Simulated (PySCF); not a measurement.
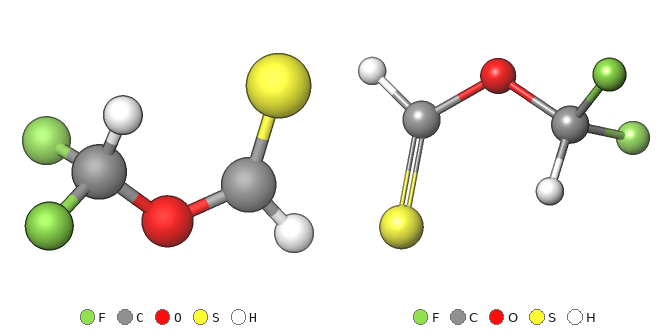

Both panels show the same species.

The geometry was computed by an optimisation with GFN2-xTB. No frequency run is at hand to confirm it as a minimum.

Give the formula.

Answer. C₂H₂F₂OS, 8 atoms: 2 carbon, 2 hydrogen, 2 fluorine, 1 oxygen and 1 sulfur.

How many bonds of each kind are drawn?

Answer. 2 C–F, 2 C–O, 2 C–H, 1 C–S.

Name functional groups in it.

Answer. Among them: C–F bond.

Describe its rings.

Answer. It has no ring.

How many atoms are distinct by symmetry?

Answer. 8: 1 F, 1 C, 1 F, 1 O, 1 C, 1 S, 1 H, 1 H.

More results for the same structure follow; atom numbers are the same in all pictures, views and colours differ.

**Shape**

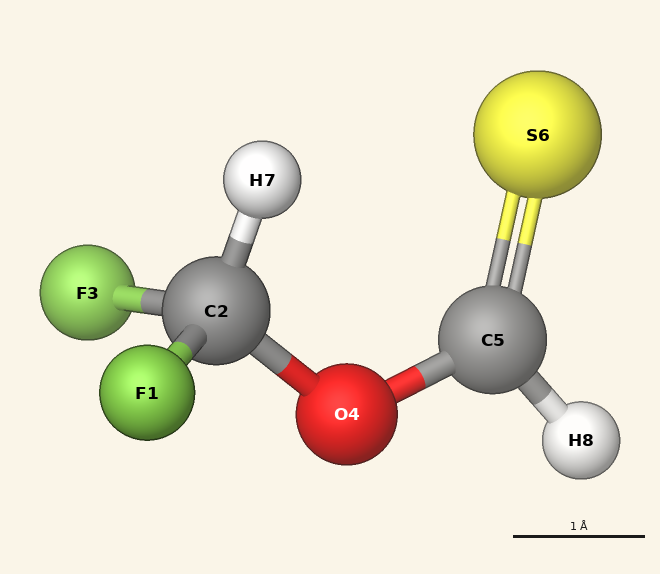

Atoms carry their numbers in the input. No frequency run is at hand to confirm it as a minimum.

Which atoms are bonded, and how long are the bonds?

| bond | length (Å) | order |
| --- | --- | --- |
| F1–C2 | 1.336 | single |
| C2–F3 | 1.343 | single |
| C2–O4 | 1.375 | single |
| C2–H7 | 1.105 | single |
| O4–C5 | 1.341 | single |
| C5–S6 | 1.608 | double |
| C5–H8 | 1.086 | single |

**Quadrupole coupling**

No frequency run is at hand to confirm it as a minimum. Electric field gradients from the ground-state density, PBE0/pcSseg-1 (PySCF 2.14.0), non-relativistic apart from any core potentials.

Give the largest field-gradient component, the quadrupole coupling constant and the asymmetry for 17O at O4 (Q = −25.6 mb), 33S at S6 (Q = −67.81 mb), 2H at H7 (Q = 2.86 mb), 2H at H8 (Q = 2.86 mb).

| atom | V_zz (a.u.) | e²qQ/h (MHz) | η |
| --- | --- | --- | --- |
| O4 | 1.672 | −10.06 | 0.31 |
| S6 | −2.638 | 42.0 | 0.02 |
| H7 | 0.243 | 0.163 | 0.03 |
| H8 | 0.304 | 0.204 | 0.05 |

**Dipole moment**

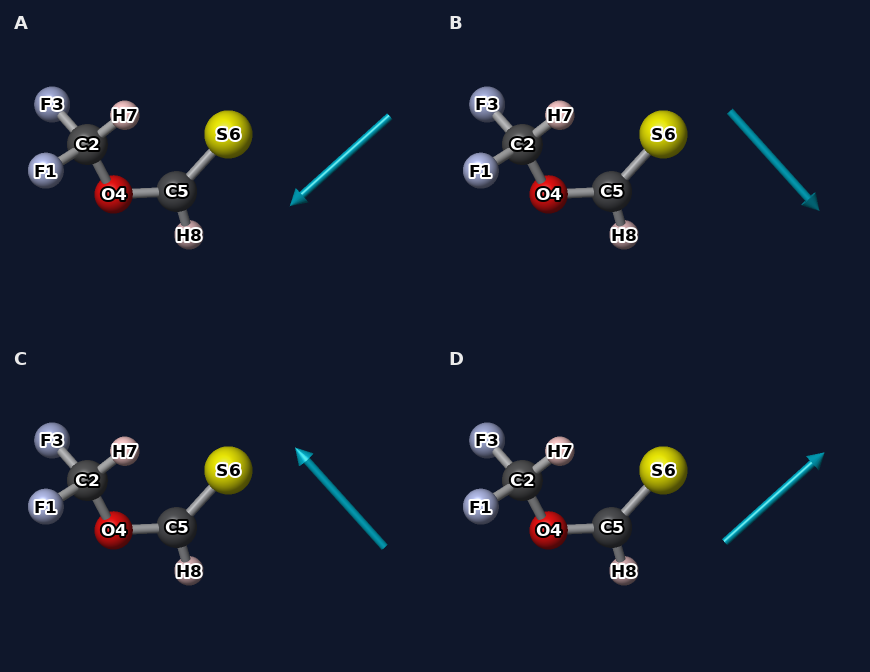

The same molecule four times, each with an arrow. No frequency run is at hand to confirm it as a minimum. Level of theory: PBE0/def2-SVPD, gas phase (PySCF 2.14.0).

Which arrow points along the dipole moment, from the negative to the positive end?

Answer. B. The dipole moment is 1.16 D; it points from the side of F3 to the side of H8 (the outermost atoms at the two ends).

**NMR shielding**

The questions are on isotropic NMR shieldings of the F atoms. No frequency run is at hand to confirm it as a minimum. Level of theory: GIAO PBE0/pcSseg-1 NMR shielding, non-relativistic, gas phase (PySCF 2.14.0).

List the isotropic NMR shieldings of the F atoms.

```tsv
atom	σ (ppm)
F1	293.3
F3	273.6
```

**Polarisability**

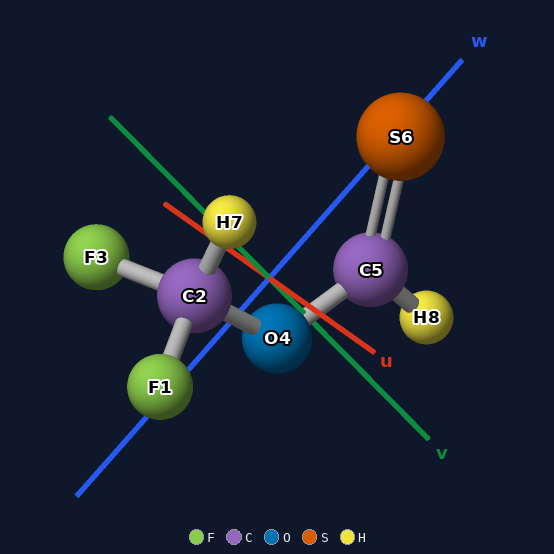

The lines u, v and w are the principal axes of the static dipole polarisability. No frequency run is at hand to confirm it as a minimum. Level of theory: PBE0/def2-SVPD (PySCF 2.14.0).

Along which axis is the molecule most polarisable, and along which least?

Answer. Most along w (close to the long direction F1···S6), least along u.

Give the three principal values.

Answer. u 40.1, v 48.8, w 66.1 bohr³; mean 51.6, anisotropy 22.9 bohr³.

Wall time of the runs with 8 atoms in the input: PBE0/pcSseg-1 NMR shielding, 17 s; TDDFT PBE0/def2-SVPD, 24 s. They ran on one thread of Arm Neoverse N1. The times give a sense of scale, and aren't a controlled comparison. The hosts were shared with other jobs.
